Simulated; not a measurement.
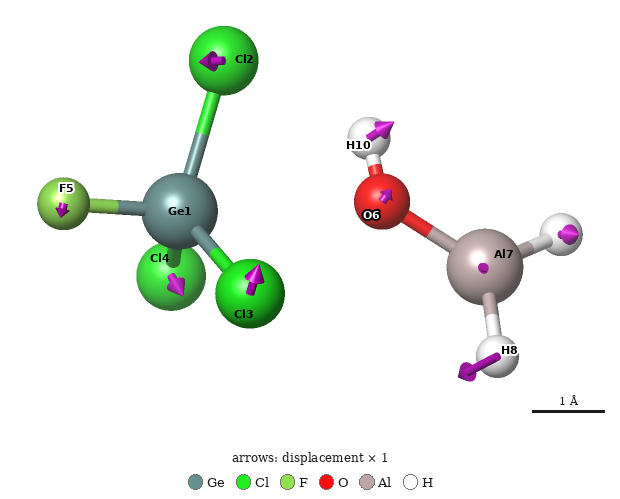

A relaxation of AlGeH₃OCl₃F. The starting structure is drawn; purple arrows show the displacements, at their true length. The two geometries are superimposed by the best rigid fit.

The picture is a ball-and-stick view, seen from a free direction.

The run was meant to prepare an end point of a later path (reaction) calculation, from a guessed geometry; whether the relaxed structure still is that end point isn't judged here.

Computed with an electronic-structure code, RHF/def2-SVP. (no spin polarisation; force threshold 0.03 eV/Å; at most 50 steps)

Which element moves most?

Hydrogen: up to 0.94 Å, against 0.48 Å for chlorine.

What did the optimiser do to the structure, and how much energy did it gain?

The atom that moves furthest after the best rigid fit is an H atom (0.94 Å). Largest moves by element: H 0.94 Å, Cl 0.48 Å, O 0.23 Å, F 0.21 Å, Al 0.13 Å, Ge 0.06 Å. Among the contacts that change: Cl–Ge 2.187 → 2.120 Å, H–O 0.968 → 0.943 Å, Al–H 1.574 → 1.568 Å, Cl–Ge 2.108 → 2.114 Å. Over 21 geometry steps the energy falls by 10.7 kJ/mol. Largest force component: 1.2 eV/Å at the start, 0.014 eV/Å at the end. The forces were under the threshold at step 15 (counted from 0), but the run went on from there. The run took 49 s on 4 threads of Arm Neoverse V2 (shared host), peak memory 0.44 GiB.

Limits of the set-up: the start holds two separate molecules, 2.6 Å apart at their closest, whose relative position is a soft coordinate and is computed without a dispersion correction; Hartree-Fock leaves out electron correlation.
